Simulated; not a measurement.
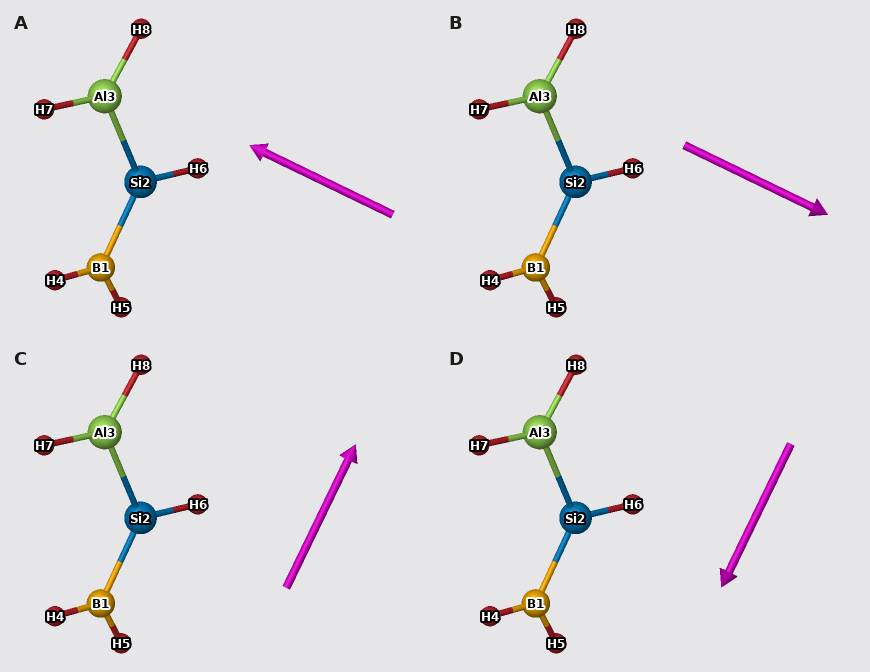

The same molecule four times, each with an arrow. Charge 0, doublet. Computed geometry: PBE0-D4/def2-TZVP optimisation. No frequency run is at hand to confirm it as a minimum. Properties computed with UKS PBE0-D4/def2-TZVP.

Which arrow points along the dipole moment, from the negative to the positive end?

Answer. C. The dipole moment is 0.65 D; it points from the side of H4, H5 to the side of H8 (the outermost atoms at the two ends).

Run time: the PBE0-D4/def2-TZVP relaxation behind this (8 atoms in its input) needed 98 s of wall time on 2 threads of Intel Xeon Platinum 8259CL. The host was shared, and the program was a development build.
